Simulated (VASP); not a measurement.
# Band offsets between GaN and ZnO

The map shows the density of states layer by layer in a superlattice of wurtzite GaN and ZnO, 32 atoms joined at (101̄0) planes. Computed with LDA in VASP (a plane-wave cutoff of 520 eV and 7 × 5 × 1 k-points). The diagram gives the band edges of the two bulk crystals, lined up by the potentials at the atomic cores on either side of the contact; the numbers are gaps in eV. For HSE06 the line-up is the same and the bulk edges are recomputed.

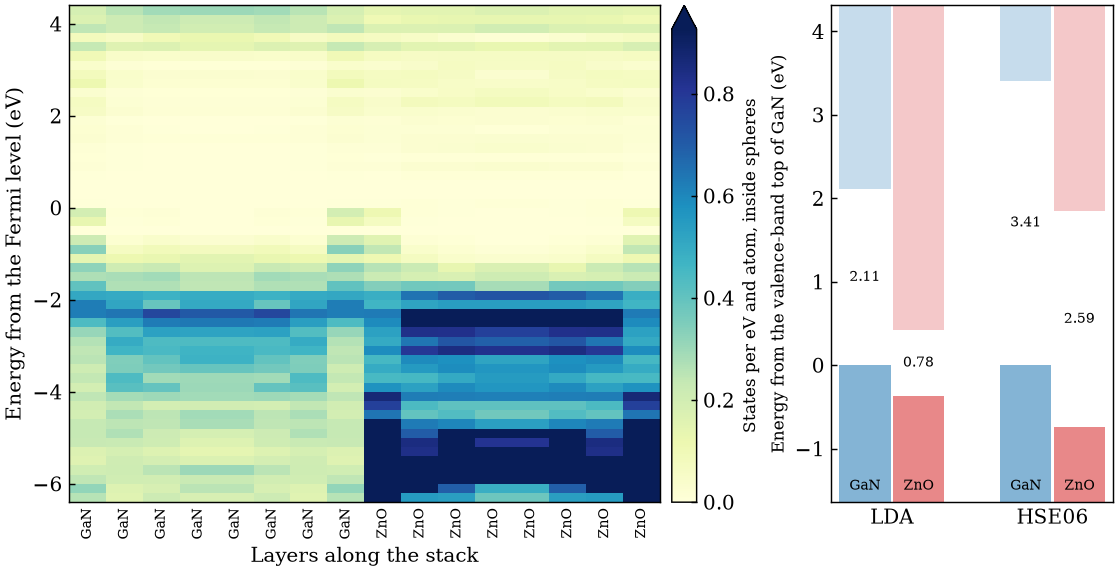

LDA puts the valence-band top of ZnO 0.36 eV below that of GaN and its conduction-band bottom 1.69 eV below. HSE06 puts the valence-band top of ZnO 0.74 eV below that of GaN and its conduction-band bottom 1.57 eV below. So the choice of functional moves these offsets by up to 0.4 eV. Where a computed gap is too small, the real conduction edge lies higher than drawn, which can change the order of the edges. The superlattice itself has a gap of 0.27 eV; its lowest empty states are too few to show in the map. Both share the in-plane lattice of GaN, so ZnO is strained, which shifts its edges. The map also shows states at the contact itself that lie above the filled states of either inside.

Measured cost: 2.3 min on 8 MPI ranks of Intel Xeon 6975P-C (Granite Rapids), shared host (VASP, SCF and DOS, LDA, ZnGaNO, 32 atoms, k-mesh 7×5×1, cutoff 520 eV).
